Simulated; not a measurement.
BSiH5ClF: several calculations on one system

**1. Relaxation**

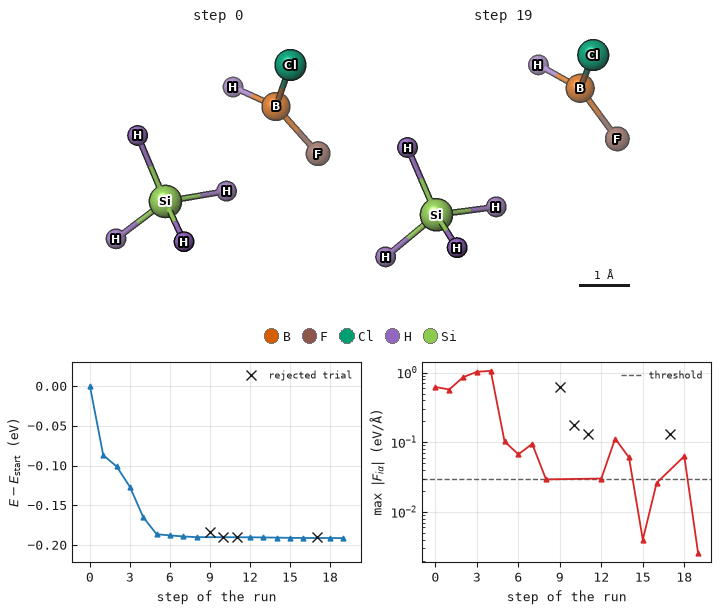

First and last geometry of a relaxation of BSiH5ClF, with the history of the run. A ball-and-stick model, seen from a free direction.

The run was meant to prepare an end point of a later path (reaction) calculation, from a guessed geometry; whether the relaxed structure still is that end point isn't judged here.

Method: RKS PBE/6-31G*.

The input:
```yaml
crystal:
  periodic: [false, false, false]
  atoms:
    - { symbol: B, position_ang: [0.014012, -0.407536, -0.010297] }
    - { symbol: F, position_ang: [-0.082448, -1.006426, 1.168545] }
    - { symbol: Cl, position_ang: [1.563392, -0.478275, -0.877633] }
    - { symbol: H, position_ang: [-0.950556, 0.050549, -0.550286] }
    - { symbol: Si, position_ang: [0.501775, 2.519915, 1.07021] }
    - { symbol: H, position_ang: [1.772883, 2.764444, 1.825703] }
    - { symbol: H, position_ang: [0.70722, 2.752129, -0.389867] }
    - { symbol: H, position_ang: [-0.59046, 3.404905, 1.592979] }
    - { symbol: H, position_ang: [0.115479, 1.114195, 1.293147] }
basis:
  gaussian: { orbitals: "6-31G*" }
hamiltonian:
  xc: pbe
relax:
  f_tol: 0.03
  max_steps: 50
```

Command:
```bash
dft run input.yaml --threads 1 --pin off --max-ram 2048MiB --backend cpu --events-out ev --progress --plain --runs-dir out
```

What do the curves and the structures tell?

It converged. The atom that moves furthest after the best rigid fit is H4 (0.62 Å). By element the largest moves are H 0.62 Å, B 0.55 Å, F 0.45 Å, Cl 0.42 Å, Si 0.40 Å. Near-neighbour distances that change, for instance: Si5–H9 1.475 → 1.500 Å, B1–Cl3 1.777 → 1.762 Å, Si5–H7 1.493 → 1.498 Å. After 15 accepted moves (19 points after the start) the energy has fallen by 0.191 eV. The largest force component goes from 0.62 to 0.0025 eV/Å. The line search rejected the trial steps at points 9, 10, 11, 17 of the run, counted from 0. The forces were under the threshold at step 8 (counted from 0), but the run went on from there. Cost: 53 s on 1 thread of Intel(R) Xeon(R) Platinum 8259CL CPU @ 2.50GHz (Skylake/Cascade Lake) (shared host), peak memory 0.17 GiB.

**2. Relaxation**

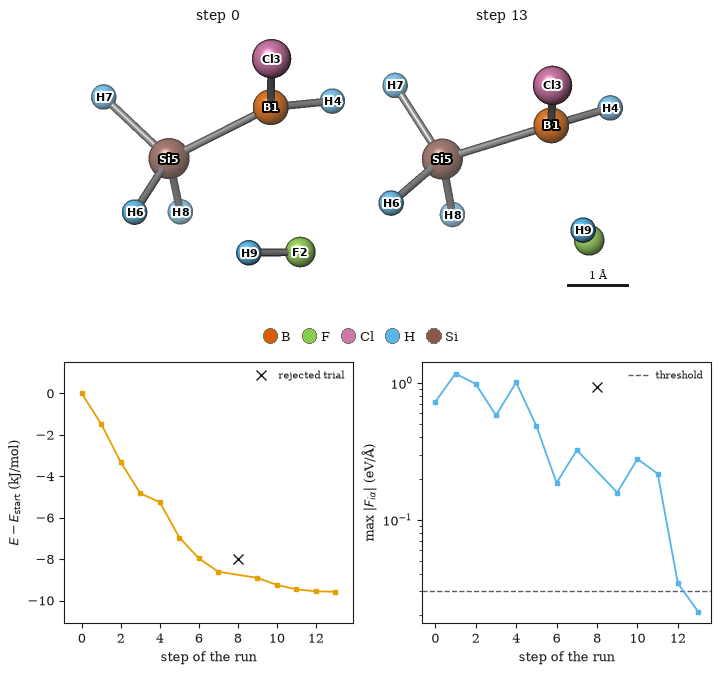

First and last geometry of a relaxation of BSiH₅ClF, with the history of the run. A ball-and-stick model, seen at a tilt.

The run was meant to prepare an end point of a later path (reaction) calculation, from a guessed geometry; whether the relaxed structure still is that end point isn't judged here.

All numbers below come from an electronic-structure code, RKS PBE/6-31G*. (no spin polarisation; force threshold 0.03 eV/Å; at most 50 steps)

> Read the history and describe the run.

It converged. After 12 accepted moves (13 points after the start) the energy has fallen by 9.57 kJ/mol. The largest force component goes from 0.73 to 0.021 eV/Å. The line search rejected the trial step at point 8 of the run, counted from 0. H9 moves most after the best rigid fit: 0.99 Å. By element the largest moves are H 0.99 Å, Cl 0.47 Å, B 0.31 Å, F 0.24 Å, Si 0.19 Å. Near-neighbour distances that change, for instance: B1–F2 2.516 → 2.047 Å, B1–Si5 1.975 → 2.026 Å, B1–Cl3 1.771 → 1.816 Å, F2–H9 0.939 → 0.957 Å. Among the angles between lasting bonds that change: B1–Si5–H6 109.1° → 111.3°, B1–Si5–H8 113.8° → 111.8°. The run took 43 s on 1 thread of Intel(R) Xeon(R) Platinum 8259CL CPU @ 2.50GHz (Skylake/Cascade Lake), on a shared host, peak memory 0.16 GiB.

**3. Path**

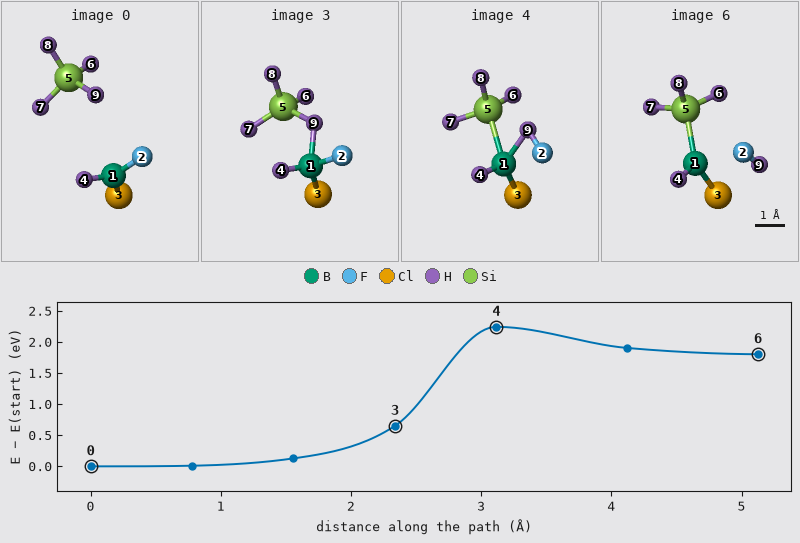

A nudged-elastic-band calculation for BSiH5ClF, made up at the start of BHClF and SiH₄. Images are numbered from 0 (start) to 6 (end). Style: ball-and-stick. Shown from a free direction.

All numbers below come from RKS PBE/6-31G*. Settings: 5 movable images; climbing image; force threshold 0.05 eV/Å; iteration limit 60; starting path through a guess of the saddle point.

> Describe the mechanism and the energy profile.

Forward barrier 2.24 eV, backward barrier 0.44 eV, with image 4 at the top; the reaction energy is +1.80 eV. Breaking: B1–F2 (1.32 → 1.70 at the top → 2.05 Å), Si5–H9 (1.50 → 1.97 at the top → 3.40 Å). Forming: B1–Si5 (4.11 → 2.15 at the top → 2.03 Å), F2–H9 (2.96 → 1.10 at the top → 0.96 Å). The band converged in 28 iterations. The largest component of the band force went from 59 to 0.0097 eV/Å. The climbing image converged on the top of the path. Its vibrational analysis gives one imaginary mode (772i cm⁻¹), as a transition state must have.

Limits of the set-up: the start holds two separate molecules, 3.0 Å apart at their closest, whose relative position is a soft coordinate and is computed without a dispersion correction.

The run took 6 min on 1 thread of Intel(R) Xeon(R) Platinum 8259CL CPU @ 2.50GHz (Skylake/Cascade Lake) (shared host), peak memory 0.14 GiB.
